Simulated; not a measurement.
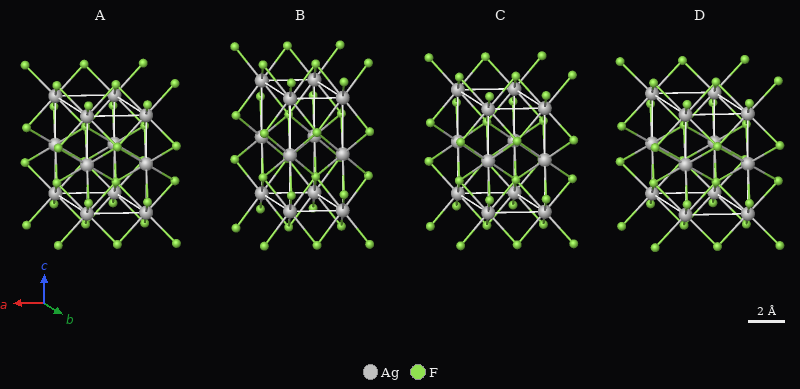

4 geometries from one relaxation of crystalline AgF (built on the NiAs type), in shuffled order. Style: ball-and-stick. Shown: the cell of the calculation, from a free direction.

Method: DFT, LDA, plane waves, PAW. Settings: plane-wave cutoff 420 eV; k-point mesh 12 × 12 × 4; occupations fermi dirac; smearing width 0.02 eV; no spin polarisation; cell and atoms relaxed; force threshold 0.005 eV/Å.

Q: Order the frames from highest to lowest energy.

A: D, A, C, B. They are steps 0, 3, 5, 16, at +103 meV per atom, +28.2 meV per atom, +17.5 meV per atom relative to the last. The energy falls by 103 meV per atom in 12 accepted moves (16 points after the start). All forces vanish by symmetry, so only the cell relaxes. Pressure: −9.32 GPa at the start and −0.02 GPa at the end. The line search rejected the trial step at point 7 of the run. At 3 points the geometry stayed and the basis and grid were re-selected for the new cell (energy shift of 2.1 meV per atom at most each time). The atoms keep their places relative to the cell (all moves are under 0.005 Å). Cell: a = b 3.474 → 2.937 Å (−15.5 %), c 6.098 → 6.868 Å (+12.6 %). Volume −19.5 %. Some distances before and after: Ag–F 2.519 → 2.413 Å. Among the angles between lasting bonds that change: Ag–F–Ag 74.5° → 90.7°, F–Ag–F 87.2° → 75.0°, F–Ag–F 92.8° → 105.0°. The space group stays P6_3/mmc (No. 194). Cost: 75 s on 2 threads of Intel(R) Xeon(R) Processor @ 2.50GHz (Skylake/Cascade Lake), on a shared host, peak memory 0.41 GiB.
